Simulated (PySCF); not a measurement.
# Excited-state calculation, with input and output: C2H9BNP

- system: C2H9BNP
- method: TDDFT BHandHLYP/def2-SVPD, vertical, gas phase, core orbitals frozen in the response (PySCF 2.14.0)

The geometry comes from this level: PBE0-D3(BJ)/def2-SVP.

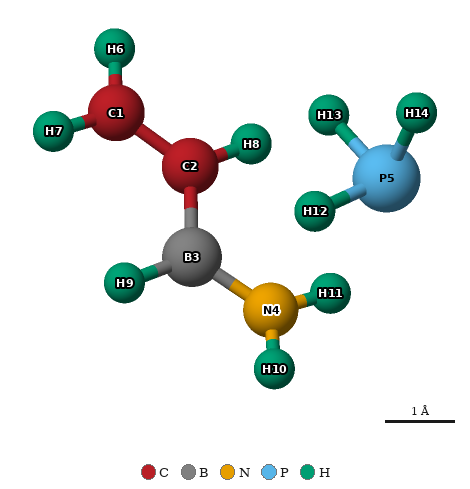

The structure (ball-and-stick view, seen at a tilt; atoms are numbered from 1 in the order of the input). Sticks are drawn by distance; a stretched bond gets none, so the picture shows separate pieces. Bond lengths as drawn: B–C 1.56 Å, B–H 1.21 Å, B–N 1.40 Å, C–C 1.34 Å, C–H 1.10 Å, H–N 1.01 Å and H–P 1.43 Å.

The input
```
{"job": {"kind": "uv", "xc": "BHandHLYP", "basis": "def2-SVPD", "ip": true}, "charge": 0, "multiplicity": 1}
C     -1.312141    -1.979331     0.948539
C     -0.711827    -0.788066     1.087329
B     -1.143150     0.464495     0.267570
N     -0.474769     1.682456     0.396634
P      2.267360     0.867584    -1.277520
H     -1.011695    -2.864836     1.519785
H     -2.142211    -2.112805     0.245533
H      0.114948    -0.719233     1.809559
H     -2.069361     0.397936    -0.513478
H     -0.720207     2.508563    -0.131970
H      0.318149     1.822317     1.010976
H      1.286047     0.882346    -2.313043
H      1.825203    -0.387035    -0.761303
H      3.265127     0.273819    -2.112576
```

The first line tells a small driver script what to run in PySCF; the rest is the geometry in Å.

Hardware: 1 CPU thread, shared host.

Command:
```bash
OMP_NUM_THREADS=1 python <driver script> task.json out
```

Log
```
coarse grid: 11528 points
cycle   1  E = -502.1990882581  dE =  6.990e-02  |g| = 3.393e-01  |ddm| = 4.977e+00
cycle   2  E = -502.2167406642  dE = -1.765e-02  |g| = 2.680e-01  |ddm| = 8.815e-01
cycle   3  E = -502.2335939508  dE = -1.685e-02  |g| = 5.841e-02  |ddm| = 4.138e-01
cycle   4  E = -502.2343470287  dE = -7.531e-04  |g| = 2.477e-02  |ddm| = 1.170e-01
cycle   5  E = -502.2345129089  dE = -1.659e-04  |g| = 3.066e-03  |ddm| = 4.111e-02
cycle   6  E = -502.2345153637  dE = -2.455e-06  |g| = 1.385e-03  |ddm| = 6.278e-03
final grid: 104896 points
cycle   7  E = -502.2757229729  dE = -1.262e-05  |g| = 3.323e-03  |ddm| = 5.715e-02
cycle   8  E = -502.2757230762  dE = -1.033e-07  |g| = 3.433e-03  |ddm| = 1.132e-02
cycle   9  E = -502.2757256820  dE = -2.606e-06  |g| = 2.639e-04  |ddm| = 3.860e-03
cycle  10  E = -502.2757256994  dE = -1.747e-08  |g| = 1.112e-04  |ddm| = 5.702e-04
cycle  11  E = -502.2757257033  dE = -3.815e-09  |g| = 1.934e-05  |ddm| = 2.699e-04
cycle  12  E = -502.2757257034  dE = -9.322e-11  |g| = 1.002e-05  |ddm| = 3.755e-05
```

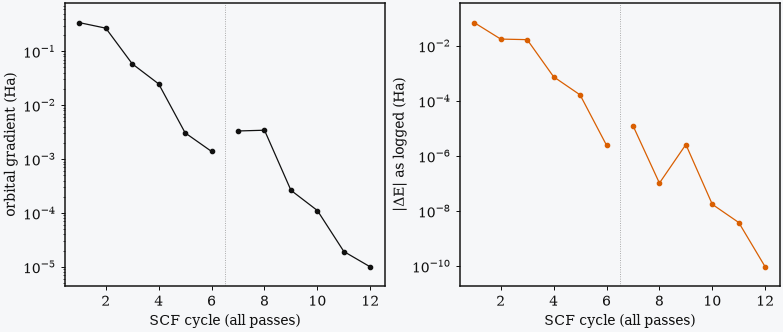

Convergence of the self-consistent field: orbital gradient and size of the energy change against the SCF cycle. The dotted line marks the change from a coarse to the final integration grid. The first 6 cycles use a coarse grid, the final grid takes over at cycle 7, and the field converges after 12 cycles in all.

```
converged SCF energy = -502.2757257034

Static polarisability (au): isotropic 79.633, principal 68.251 72.847 97.802

Singlet excitations
state   eV       nm        f      main configurations
  1   6.5584    189.0   0.53308   H->L 0.87, H-1->L 0.09
  2   6.6720    185.8   0.00089   H-2->L 0.92
  3   7.0910    174.8   0.05927   H->L+1 0.50, H-1->L 0.16, H-1->L+1 0.14
  4   7.2810    170.3   0.04388   H-1->L 0.49, H->L+1 0.19
  5   7.4030    167.5   0.04879   H-1->L+1 0.20, H->L+3 0.20, H-1->L+3 0.14
  6   7.5528    164.2   0.06334   H-1->L 0.22, H->L+2 0.22, H-1->L+1 0.11
  7   7.6607    161.8   0.18817   H->L+2 0.25, H-1->L+1 0.23, H-1->L+5 0.10
  8   7.7884    159.2   0.00942   H-1->L+2 0.27, H->L+5 0.25, H->L+2 0.17
  9   8.0293    154.4   0.00632   H->L+3 0.30, H->L+4 0.27, H->L+5 0.15
 10   8.0775    153.5   0.02229   H-3->L 0.86

Triplet excitations (Tamm-Dancoff, eV): 3.8275 5.9280 6.0657 6.1349
Vertical ionisation energy (delta-SCF) = 9.3851 eV
```

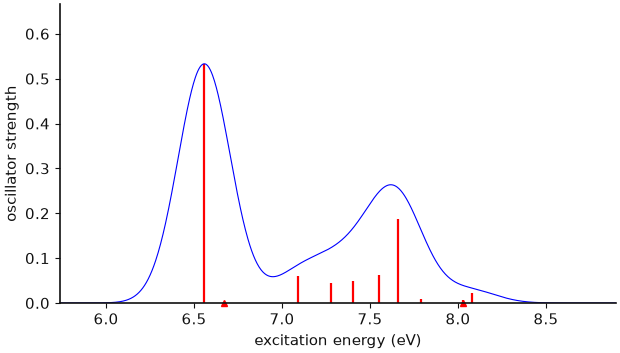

Computed excitations as sticks (degenerate states added up, dark ones marked on the axis), with a Gaussian envelope of 0.35 eV full width at half maximum, scaled to the tallest. Of the 10 states the lowest lies at 6.56 eV (f = 0.533); the strongest line is at 6.56 eV, or 189 nm (f = 0.533).

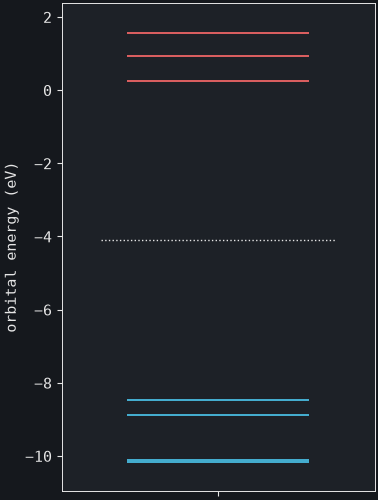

Orbital energies near the frontier; the dotted line parts filled from empty levels, and levels within 0.02 eV of each other stand side by side. Highest filled −8.46 eV, lowest empty 0.25 eV, 8.71 eV apart.

Key numbers

| quantity | value |
| --- | --- |
| outcome | converged |
| total energy | −502.275726 hartree |
| HOMO | −8.47 eV |
| LUMO | 0.25 eV |
| dipole moment | 0.73 D |
| mean polarisability | 79.63 a.u. |
| vertical ionisation energy | 9.39 eV |
| lowest singlet excitation | 6.56 eV |
| wall time | 90 s |
| peak memory | 0.82 GiB |

Hardware: one thread of Arm Neoverse V1. The machine was shared with other jobs.
